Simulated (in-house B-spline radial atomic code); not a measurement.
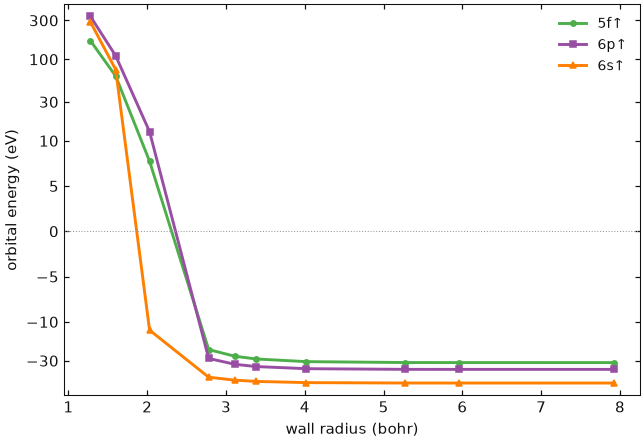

The nobelium ion No²⁺ in the configuration [Rn] 5f14. It is put inside a hard spherical wall of varying radius. Level of theory: non-relativistic PBE0, spin-polarised, spherical fractional occupations, point nucleus, hard spherical wall, basis-set limit. Computed with an in-house B-spline radial code. The plot shows the outer orbital energies (spin up), on a scale that is linear within ±10 eV and logarithmic beyond.

> How do the levels move, and do any cross?

The levels rise as the wall closes in: 5f↑ goes from −31.6 eV at 7.92 bohr to 168.6 eV at 1.28 bohr and passes zero between 2.78 and 2.03 bohr. On compression 5f↑ drops below 6p↑ between 2.78 and 2.03 bohr and 5f↑ drops below 6s↑ between 2.03 and 1.6 bohr; in each crossing pair the level of higher l rises less. The fastest to rise is 6p↑ (by 373.6 eV), the slowest 5f↑ (by 200.2 eV): the wall presses hardest on the most extended orbitals.

Run times: 10 timed runs behind this took 0.1 to 0.15 s of wall time each (median 0.12 s), on one thread (processor not recorded).
